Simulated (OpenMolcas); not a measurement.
## Multiconfigurational calculation for Co²⁺ complex

System: Co²⁺ with 6 ligands (O; octahedron, 2.106 Å), embedded in MgO by model potentials and point charges, whose field is part of the energies.
Method: state-averaged SS-CASPT2, IPEA shift 0.25, imaginary shift 0.1 hartree, closed shells 3s 3p of the metal and the valence shells of the ligands correlated, active space 7 electrons in the shell 3d, basis ANO-RCC-VTZP on the metal and ANO-RCC-VDZP on the ligands, DKH2 scalar Hamiltonian, spin-orbit coupling by RASSI with atomic mean-field integrals (OpenMolcas).

**Input**
```
&GATEWAY
Basis set
Co.ANO-RCC-VTZP.
Co1 0.0 0.0 0.0 Angstrom
End of basis
Basis set
O.ANO-RCC-VDZP.
L1 2.106000 0.000000 0.000000 Angstrom
L2 0.000000 2.106000 0.000000 Angstrom
L3 0.000000 0.000000 2.106000 Angstrom
End of basis
Basis set
Mg.EMB-AIMP.Pascual.0s.0s.ECP.MgO.
PseudoCharge
* 43 symmetry-unique lattice sites within 7.6 angstrom
End of basis
Basis set
O.EMB-AIMP.Pascual.0s.0s.ECP.MgO.
PseudoCharge
* 55 symmetry-unique lattice sites within 7.6 angstrom
End of basis
Symmetry
XYZ
AngMom=0.0 0.0 0.0
AMFI
RICD
XField
997 Angstrom 0
* Evjen-weighted lattice charges
&SEWARD
&RASSCF
FileOrb=start.orb
Symmetry=1
Spin=4
nActEl=7 0 0
Inactive=18 21
Ras2=5 0
CIRoot=10 10 1
SDav=10
CIMx=300
Iter=150 100
PrWF=0.3
OrbListing=Nothing
MaxOrb=0
LevShft=1.0
>>> COPY $Project.JobIph JOB001
&RASSCF
FileOrb=start.orb
Symmetry=1
Spin=2
nActEl=7 0 0
Inactive=18 21
Ras2=5 0
CIRoot=40 40 1
SDav=40
CIMx=300
Iter=150 100
PrWF=0.3
OrbListing=Nothing
MaxOrb=0
LevShft=1.0
>>> COPY $Project.JobIph JOB002
&RASSI
NrOfJobIphs=2 10 40
1 2 3 4 5 6 7 8 9 10
1 2 3 4 5 6 7 8 9 10 11 12 13 14 15 16 17 18 19 20 21 22 23 24 25 26 27
28 29 30 31 32 33 34 35 36 37 38 39 40
IphNames
JOB001
JOB002
EJob
SpinOrbit
DIPRint=1.0
SOCoupling=1000.0
Subsets=2
Property=9
'ANGMOM' 1 'ANGMOM' 2 'ANGMOM' 3 'MLTPL  1' 1 'MLTPL  1' 2 'MLTPL  1' 3
'AMFI' 1 'AMFI' 2 'AMFI' 3
SOProperty=3
'ANGMOM' 1 'ANGMOM' 2 'ANGMOM' 3
>>> COPY JOB001 $Project.JobIph
&CASPT2
Multistate=10 1 2 3 4 5 6 7 8 9 10
NoMult
Frozen=5 6
IPEA=0.25
Imaginary=0.1
MaxIter=60
WThr=0.0 0.3 0.05
PrWF=0.5
NoMix
>>> COPY JOB002 $Project.JobIph
&CASPT2
Multistate=40 1 2 3 4 5 6 7 8 9 10 11 12 13 14 15 16 17 18 19 20 21 22
23 24 25 26 27 28 29 30 31 32 33 34 35 36 37 38 39 40
NoMult
Frozen=5 6
IPEA=0.25
Imaginary=0.1
MaxIter=60
WThr=0.0 0.3 0.05
PrWF=0.5
NoMix
```

The file start.orb holds starting orbitals from an earlier step. A driver script formed the levels outside the program, from RASSI's spin-orbit matrix and the CASPT2 energies (for multi-state variants, the effective Hamiltonian), averaged over the components of each term or state. The log and the time are those of the CASPT2 step.

Run as:
```bash
OMP_NUM_THREADS=1 MOLCAS_MEM=2457 MOLCAS_PROJECT=a pymolcas a.inp > a.log  # once for each step of the input, in one work folder
```

**The program's output (extracts)**
```
--- CASPT2 ---
Orbital specifications:
      -----------------------

      Symmetry species                           1   2
                                                ag  au
      Frozen orbitals                            5   6
      Inactive orbitals                         13  15
      Active orbitals                            5   0
      Secondary orbitals                        49  50
      Deleted orbitals                           0   0
      Number of basis functions                 72  71
Type of calculation                        SS-CASPT2
      Fock operator                              state-specific
      IPEA shift                                 0.25
      Real shift                                 0.00
      Imaginary shift                            0.10
      The input orbitals will be transformed to quasi-canonical
Reference energy:       -1851.1888524304
      E2 (Non-variational):      -1.7697867315
      Shift correction:          -0.0011711704
      E2 (Variational):          -1.7709579020
      Total energy:           -1852.9598103323
      Residual norm:              0.0000002208
      Reference weight:           0.71063
      Contributions to the CASPT2 correlation energy
      Active & Virtual Only:         -0.1928044222
      One Inactive Excited:          -0.2961156794
      Two Inactive Excited:          -1.2808666300
Reference energy:       -1851.1888524303
      E2 (Non-variational):      -1.7697831679
      Shift correction:          -0.0011713857
      E2 (Variational):          -1.7709545536
      Total energy:           -1852.9598069839
      Residual norm:              0.0000002234
      Reference weight:           0.71063
      Contributions to the CASPT2 correlation energy
      Active & Virtual Only:         -0.1927915052
      One Inactive Excited:          -0.2961167358
      Two Inactive Excited:          -1.2808749269
::    CASPT2 Root  1     Total energy:  -1852.95981033
::    CASPT2 Root  2     Total energy:  -1852.95980698
::    CASPT2 Root  3     Total energy:  -1852.95980154
::    CASPT2 Root  4     Total energy:  -1852.91090138
::    CASPT2 Root  5     Total energy:  -1852.91091180
::    CASPT2 Root  6     Total energy:  -1852.91089987
::    CASPT2 Root  7     Total energy:  -1852.85792990
::    CASPT2 Root  8     Total energy:  -1852.85530435
::    CASPT2 Root  9     Total energy:  -1852.85529665
::    CASPT2 Root 10     Total energy:  -1852.85533280
--- CASPT2 ---
Orbital specifications:
      -----------------------

      Symmetry species                           1   2
                                                ag  au
      Frozen orbitals                            5   6
      Inactive orbitals                         13  15
      Active orbitals                            5   0
      Secondary orbitals                        49  50
      Deleted orbitals                           0   0
      Number of basis functions                 72  71
Type of calculation                        SS-CASPT2
      Fock operator                              state-specific
      IPEA shift                                 0.25
      Real shift                                 0.00
      Imaginary shift                            0.10
      The input orbitals will be transformed to quasi-canonical
Reference energy:       -1851.1316820606
      E2 (Non-variational):      -1.7913810933
      Shift correction:          -0.0012022179
      E2 (Variational):          -1.7925833112
      Total energy:           -1852.9242653718
      Residual norm:              0.0000006222
      Reference weight:           0.70759
      Contributions to the CASPT2 correlation energy
      Active & Virtual Only:         -0.1966018887
      One Inactive Excited:          -0.3044789209
      Two Inactive Excited:          -1.2903002837
Reference energy:       -1851.1316820601
      E2 (Non-variational):      -1.7913757354
      Shift correction:          -0.0012021806
      E2 (Variational):          -1.7925779160
      Total energy:           -1852.9242599761
      Residual norm:              0.0000006213
      Reference weight:           0.70759
      Contributions to the CASPT2 correlation energy
      Active & Virtual Only:         -0.1966015517
      One Inactive Excited:          -0.3044742231
      Two Inactive Excited:          -1.2902999606
::    CASPT2 Root  1     Total energy:  -1852.92426537
::    CASPT2 Root  2     Total energy:  -1852.92425998
::    CASPT2 Root  3     Total energy:  -1852.88897199
::    CASPT2 Root  4     Total energy:  -1852.88901114
::    CASPT2 Root  5     Total energy:  -1852.88901092
::    CASPT2 Root  6     Total energy:  -1852.88505533
::    CASPT2 Root  7     Total energy:  -1852.88505809
::    CASPT2 Root  8     Total energy:  -1852.88504128
::    CASPT2 Root  9     Total energy:  -1852.87200785
::    CASPT2 Root 10     Total energy:  -1852.87214988
::    CASPT2 Root 11     Total energy:  -1852.87214985
::    CASPT2 Root 12     Total energy:  -1852.85215217
::    CASPT2 Root 13     Total energy:  -1852.84120029
::    CASPT2 Root 14     Total energy:  -1852.84118568
::    CASPT2 Root 15     Total energy:  -1852.84121762
::    CASPT2 Root 16     Total energy:  -1852.82893897
::    CASPT2 Root 17     Total energy:  -1852.82885460
::    CASPT2 Root 18     Total energy:  -1852.82893175
::    CASPT2 Root 19     Total energy:  -1852.82483464
::    CASPT2 Root 20     Total energy:  -1852.82421006
::    CASPT2 Root 21     Total energy:  -1852.80696588
::    CASPT2 Root 22     Total energy:  -1852.80697131
::    CASPT2 Root 23     Total energy:  -1852.80698025
::    CASPT2 Root 24     Total energy:  -1852.79461116
::    CASPT2 Root 25     Total energy:  -1852.79461240
::    CASPT2 Root 26     Total energy:  -1852.79462197
::    CASPT2 Root 27     Total energy:  -1852.78679072
::    CASPT2 Root 28     Total energy:  -1852.78651565
::    CASPT2 Root 29     Total energy:  -1852.78563601
::    CASPT2 Root 30     Total energy:  -1852.78565678
```

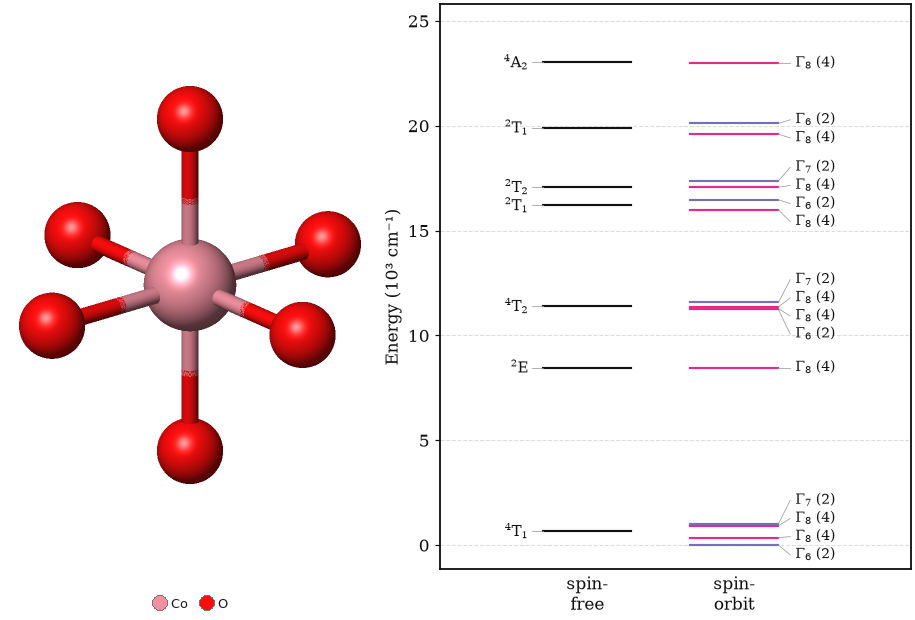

Figure 1. Co²⁺ (3d⁷) as a dopant in MgO, a cluster with its 6 nearest O²⁻ at 2.106 Å (octahedron) embedded in model potentials and point charges; the geometry was set, not optimised, and its levels. Labels give the representation in O, Td, D4 or D3 as the site allows (double group for half-integer spin) where it could be assigned and, in brackets, the degeneracy; spin-free states, where drawn, share the zero of the spin-orbit levels. The ground level is Γ₆, a Kramers doublet, 100 % from states of spin multiplicity 4. Its principal g values are 4.36, 4.36 and 4.36, isotropic. The next level lies at 357 cm⁻¹ (Γ₈). The lowest spin-free state is ⁴T₁, from the free-ion F term; of the same spin there follow at 10,700 cm⁻¹ (⁴T₂) and 22,400 cm⁻¹ (⁴A₂) above it.

**Key numbers**

- outcome: converged
- energy of the lowest spin-free term: −1852.95981 hartree
- energy of the lowest spin-orbit level: −1852.96283 hartree
- CASPT2 correlation energy: −1.7710 hartree
- largest spread among components of a term: 137.1 cm⁻¹
- lowest reference weight: 0.697
- hardware: 1 thread of Arm Neoverse V2, 24 GiB of memory available, shared host
- wall time: 2.6 min
- peak memory: 0.2 GiB

**Notes**

The components of ²E, which symmetry makes degenerate, are split by 137 cm⁻¹ in CASPT2, and those of 2 more by over 50 cm⁻¹. This is an artefact; the levels of such states rest on averages and are uncertain by about as much. To bear in mind: small active space favours high spin, ground spin may be wrong; with a single d shell and no ligand orbitals active, the ligand field and the g values of a late 3d ion can be well off; the geometry is set by hand, with no relaxation.
